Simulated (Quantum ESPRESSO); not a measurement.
# Electron bands of As

A single layer of As with a hexagonal cell, 1.4 Å from its lowest to its highest nuclei, with a = 3.611 Å in the plane. The bands below were calculated in Quantum ESPRESSO with the PBE functional (a plane-wave cutoff of 1361 eV). Dots are the computed points. Zero is the top of the valence band.

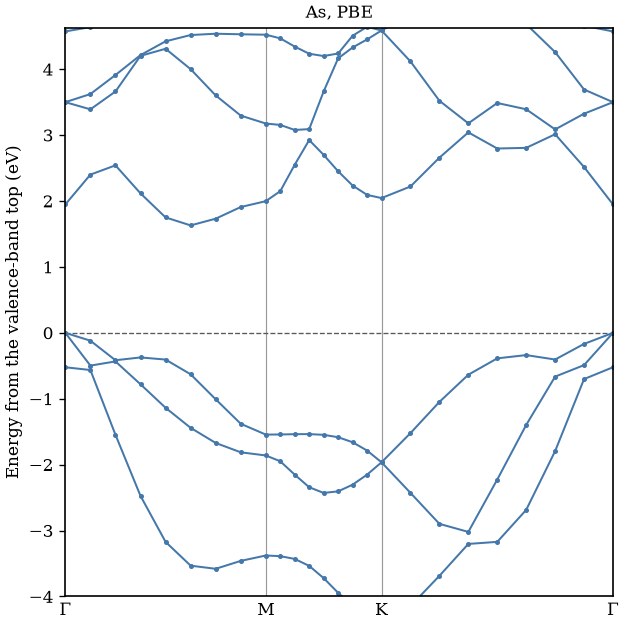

**Where on the path does the valence band peak?** At Γ.

**Where is the bottom of the conduction band?** Between M and Γ (about 37 % of the way from M).

**Is the gap on this path direct, and how large is it?** Indirect, 1.63 eV; the smallest vertical gap is 1.95 eV.

Gaps from PBE tend to fall short of measured ones, often by a third or more. Spin–orbit coupling isn't included.

Measured cost of this study's runs, whether or not they are used above (Quantum ESPRESSO's pw.x, PBE, As, 2 atoms, cutoff 100 Ry), all on 8 MPI ranks of Arm Neoverse V2, shared host:

| run | k-mesh | wall time |
| --- | --- | --- |
| SCF | 12×12×1 | 28 s |
| bands at fixed density | – | 10 s |

Each time is that of one step. Some steps read the files of earlier runs, which need not all be listed here.

[This study's Quantum ESPRESSO runs used version 7.5.]
